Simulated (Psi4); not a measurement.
# HF/STO-3G run of C3H4F2 (SMILES C/C(F)=C\F)

Aim: the vertical ionisation energy of C3H4F2 at HF/STO-3G, from 2 runs. 

The calculation is run with Psi4 1.11.

1 further run of the same task is left out (set aside as unsound or not needed).

### Step 1. The molecule

The species is C3H4F2 (9 atoms), meant as a singlet with charge 0. As SMILES, `C/C(F)=C\F`. The shape is that of a PBE0-D4/def2-TZVP optimisation.

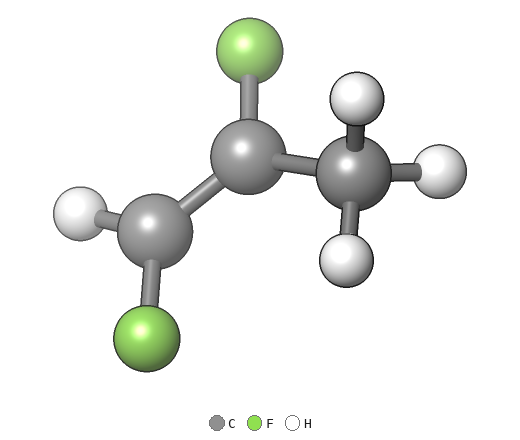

Viewed from a chosen angle; carbon grey, fluorine green, hydrogen white.

### Step 2. Energy and forces at HF/STO-3G

File c3h4f2_ase.py:

```python
import numpy as np
from ase.calculators.psi4 import Psi4
from ase import Atoms

a = Atoms(['C', 'C', 'F', 'C', 'F', 'H', 'H', 'H', 'H'], positions=[
    [-0.083600, -0.905600, -0.707100],
    [0.463600, 0.193800, 0.110900],
    [1.803900, 0.306600, 0.067200],
    [-0.190800, 1.061800, 0.864700],
    [-1.525900, 1.018200, 0.962800],
    [-1.168900, -0.934100, -0.623300],
    [0.324300, -1.864700, -0.376800],
    [0.189000, -0.770100, -1.757300],
    [0.276900, 1.847900, 1.441900],
])
calc = Psi4(atoms=a, method='hf', basis='STO-3G', memory='2200MB', num_threads=1, charge=0, multiplicity=1, label='psi4-calc')
calc.psi4.set_options({'puream': True, 'e_convergence': 1e-09, 'd_convergence': 1e-08, 'scf_type': 'pk'})
a.calc = calc

forces = a.get_forces()
print(f'energy: {a.get_potential_energy():.6f} eV')
print('forces / eV A^-1')
print(np.round(forces, 5))
```

The run is started by

```sh
$ python c3h4f2_ase.py
```

psi4-calc.dat:

```text
[...]
  Running in c1 symmetry.
[...]
  Nuclear repulsion =  172.975178843140895
[...]
  Multiplicity = 1
[...]
  Nalpha       = 20
  Nbeta        = 20
[...]
    Number of basis functions: 29
[...]
   @RHF iter   1:  -310.48835309922129   -2.84591e+00   1.11574e-02 ADIIS/DIIS
[...]
   @RHF iter  11:  -310.57168656693176   -2.27374e-13   1.72070e-09 DIIS
[...]
    Orbital Energies [Eh]
    ---------------------
    Doubly Occupied:
       1A    -25.959879     2A    -25.954061     3A    -11.104955
       4A    -11.089983     5A    -11.064818     6A     -1.518202
       7A     -1.511412     8A     -1.017710     9A     -0.912399
      10A     -0.713877    11A     -0.645825    12A     -0.609918
      13A     -0.593486    14A     -0.536391    15A     -0.533448
      16A     -0.505929    17A     -0.505478    18A     -0.471517
      19A     -0.421411    20A     -0.273997
[...]
  @RHF Final Energy:  -310.57168656693176
   => Energetics <=
    Nuclear Repulsion Energy =            172.9751788431408954
    One-Electron Energy =                -775.2043424494501096
    Two-Electron Energy =                 291.6574770393773974
    Total Energy =                       -310.5716865669317599
[...]
 Multipole Moments:
 ------------------------------------------------------------------------------------
     Multipole            Electronic (a.u.)      Nuclear  (a.u.)        Total (a.u.)
 ------------------------------------------------------------------------------------
 L = 1.  Multiply by 2.5417464519 to convert [e a0] to [Debye]
 Dipole X            :          0.7722420           -0.7884857           -0.0162437
 Dipole Y            :          3.3822054           -3.5230052           -0.1407997
 Dipole Z            :          2.6072863           -2.7174307           -0.1101444
 Magnitude           :                                                    0.1794999
[...]
  -Total Gradient:
     Atom            X                  Y                   Z
    ------   -----------------  -----------------  -----------------
       1        0.019227235422     0.029250251413     0.021402043786
       2       -0.014390588451    -0.033936901904    -0.025499956715
       3       -0.023609376653     0.000538234777     0.002772163203
       4        0.000691442604     0.009434362139     0.007424737099
       5        0.025157903190    -0.001173382920    -0.003430975144
       6       -0.003335681418     0.001026753344     0.001137319175
       7        0.002639244326    -0.003550386857     0.001865702023
       8        0.002075146901     0.001243176933    -0.004259645533
       9       -0.008455325924    -0.002832106926    -0.001411387895
[...]
```

On the terminal:

```text
energy: -8451.086051 eV
forces / eV A^-1
[[-0.9887  -1.50411 -1.10054]
 [ 0.73999  1.74511  1.31126]
 [ 1.21404 -0.02768 -0.14255]
 [-0.03556 -0.48513 -0.3818 ]
 [-1.29367  0.06034  0.17643]
 [ 0.17153 -0.0528  -0.05848]
 [-0.13572  0.18257 -0.09594]
 [-0.10671 -0.06393  0.21904]
 [ 0.43479  0.14563  0.07258]]
```

Run time: 1.3 s. Hardware: 1 thread of Intel Xeon 6975P-C (Granite Rapids), shared host; peak memory 0.19 GiB.

### Step 3. The doublet cation, same level

File c3h4f2.json:

```json
{
 "schema_name": "qcschema_input",
 "schema_version": 1,
 "molecule": {
  "schema_name": "qcschema_molecule",
  "schema_version": 2,
  "symbols": ["C", "C", "F", "C", "F", "H", "H", "H", "H"],
  "geometry": [-0.1579811, -1.71133598, -1.33622534, 0.87607703, 0.36622892, 0.20957063, 3.40887696, 0.57939003, 0.1269896, -0.36055974, 2.0065112, 1.63404618, -2.88353309, 1.92411914, 1.81942831, -2.20890087, -1.76519317, -1.17786629, 0.61283818, -3.5237723, -0.7120488, 0.35715824, -1.45527809, -3.32081572, 0.52326516, 3.49202491, 2.7247961],
  "molecular_charge": 1,
  "molecular_multiplicity": 2,
  "fix_symmetry": "c1",
  "fix_com": true,
  "fix_orientation": true
 },
 "driver": "gradient",
 "model": {
  "method": "hf",
  "basis": "STO-3G"
 },
 "keywords": {
  "reference": "uhf",
  "puream": true,
  "e_convergence": 1e-09,
  "d_convergence": 1e-08,
  "scf_type": "pk",
  "maxiter": 100
 }
}
```

The run is started by

```sh
$ psi4 --qcschema c3h4f2.json -n 1 --memory 2200MB
```

stdout, shortened:

```text
[...]
  Running in c1 symmetry.
[...]
  Nuclear repulsion =  172.975178916592711
[...]
  Multiplicity = 2
[...]
  Nalpha       = 20
  Nbeta        = 19
[...]
    Number of basis functions: 29
[...]
   @UHF iter   1:  -310.15440427412045   -2.51196e+00   1.64037e-02 DIIS/ADIIS
[...]
   @UHF iter  17:  -310.32273949317096   -4.54747e-13   6.93829e-09 DIIS
[...]
   @S^2 Observed:                7.546276355E-01
[...]
  @UHF Final Energy:  -310.32273949317096
   => Energetics <=
    Nuclear Repulsion Energy =            172.9751789165927107
    One-Electron Energy =                -762.2800060295471667
    Two-Electron Energy =                 278.9820876197834423
    Total Energy =                       -310.3227394931709568
  UHF NO Occupations:
  HONO-2 :   18  A 1.9993854
  HONO-1 :   19  A 1.9988778
[...]
 Multipole Moments:
 ------------------------------------------------------------------------------------
     Multipole            Electronic (a.u.)      Nuclear  (a.u.)        Total (a.u.)
 ------------------------------------------------------------------------------------
 L = 1.  Multiply by 2.5417464519 to convert [e a0] to [Debye]
 Dipole X            :         -5.9405639            6.1576727            0.2171088
 Dipole Y            :        -22.5435619           23.2477887            0.7042268
 Dipole Z            :        -17.5328760           18.0761753            0.5432993
 Magnitude           :                                                    0.9155576
[...]
  -Total Gradient:
     Atom            X                  Y                   Z
    ------   -----------------  -----------------  -----------------
       1        0.030294354600     0.026472552304     0.018137973290
       2       -0.136343462981     0.078522322677     0.075843908425
       3        0.036331532105    -0.002585167641    -0.005663323355
       4        0.124465984351    -0.087303816079    -0.081640343488
       5       -0.034014561220     0.002261942188     0.005174297150
       6       -0.001102847527     0.000759198022     0.000701828574
       7       -0.002760635113    -0.002091135020    -0.001529554944
       8       -0.002716485034    -0.002207046283    -0.001456128155
       9       -0.014153879183    -0.013828850167    -0.009568657496
[...]
```

The result, in JSON:

```text
{
 "driver": "gradient",
 "model": {
  "method": "hf",
  "basis": "STO-3G"
 },
 "success": true,
 "return_result": [0.030294354599799213, 0.026472552303891485, 0.01813797328953832, -0.1363434629806083, 0.07852232267665199, 0.07584390842515475, 0.03633153210494788, -0.002585167641395575, -0.005663323354859088, 0.12446598435143719, -0.08730381607859684, -0.08164034348797075, -0.03401456122005603, 0.0022619421878262297, 0.0051742971503701, -0.0011028475271464555, 0.0007591980220594558, 0.0007018285740352237, -0.0027606351127960893, -0.0020911350195784717, -0.0015295549444011153, -0.002716485033636265, -0.0022070462831588616, -0.0014561281554105188, -0.014153879182785267, -0.013828850167467127, -0.009568657495894362],
 "properties": {
  "calcinfo_nbasis": 29,
  "calcinfo_nmo": 29,
  "calcinfo_nalpha": 20,
  "calcinfo_nbeta": 19,
  "calcinfo_natom": 9,
  "nuclear_repulsion_energy": 172.9751789165927,
  "return_energy": -310.32273949317096,
  "return_gradient": [0.030294354599799213, 0.026472552303891485, 0.01813797328953832, -0.1363434629806083, 0.07852232267665199, 0.07584390842515475, 0.03633153210494788, -0.002585167641395575, -0.005663323354859088, 0.12446598435143719, -0.08730381607859684, -0.08164034348797075, -0.03401456122005603, 0.0022619421878262297, 0.0051742971503701, -0.0011028475271464555, 0.0007591980220594558, 0.0007018285740352237, -0.0027606351127960893, -0.0020911350195784717, -0.0015295549444011153, -0.002716485033636265, -0.0022070462831588616, -0.0014561281554105188, -0.014153879182785267, -0.013828850167467127, -0.009568657495894362],
  "scf_one_electron_energy": -762.2800060295472,
  "scf_two_electron_energy": 278.98208761978344,
  "scf_dipole_moment": [0.21710875239258787, 0.7042267841953738, 0.5432993458829536],
  "scf_total_energy": -310.32273949317096,
  "scf_total_gradient": [0.030294354599799213, 0.026472552303891485, 0.01813797328953832, -0.1363434629806083, 0.07852232267665199, 0.07584390842515475, 0.03633153210494788, -0.002585167641395575, -0.005663323354859088, 0.12446598435143719, -0.08730381607859684, -0.08164034348797075, -0.03401456122005603, 0.0022619421878262297, 0.0051742971503701, -0.0011028475271464555, 0.0007591980220594558, 0.0007018285740352237, -0.0027606351127960893, -0.0020911350195784717, -0.0015295549444011153, -0.002716485033636265, -0.0022070462831588616, -0.0014561281554105188, -0.014153879182785267, -0.013828850167467127, -0.009568657495894362],
  "scf_iterations": 17
 }
}
```

It took 1.3 s on 1 thread of Intel Xeon 6975P-C (Granite Rapids), shared host; peak memory 0.18 GiB.

### Step 4. Outcome

At HF/STO-3G:

```
                                          quantity          value
                      singlet C3H4F2: total energy  -310.57169 Eh
                     singlet C3H4F2: dipole moment         0.46 D
                       singlet C3H4F2: HOMO energy       -7.46 eV
                       singlet C3H4F2: LUMO energy        8.53 eV
                     singlet C3H4F2: HOMO–LUMO gap       15.99 eV
          singlet C3H4F2: largest force on an atom     2.305 eV/Å
                      doublet cation: total energy  -310.32274 Eh
doublet cation: HOMO energy (highest over α and β)      -17.56 eV
 doublet cation: LUMO energy (lowest over α and β)       -6.07 eV
                              doublet cation: ⟨S²⟩          0.755
          doublet cation: largest force on an atom     8.982 eV/Å
vertical ionisation energy (to the doublet cation)       6.774 eV
```

In words: The vertical ionisation energy comes to 6.77 eV (654 kJ/mol). The largest force (singlet C3H4F2) is 2.30 eV/Å: the shape isn't a stationary point for this species at this level. −ε(HOMO) before ionisation, 7.46 eV, is 0.68 eV above this ionisation energy. In a minimal basis such a difference can be off by several eV, whatever the method.
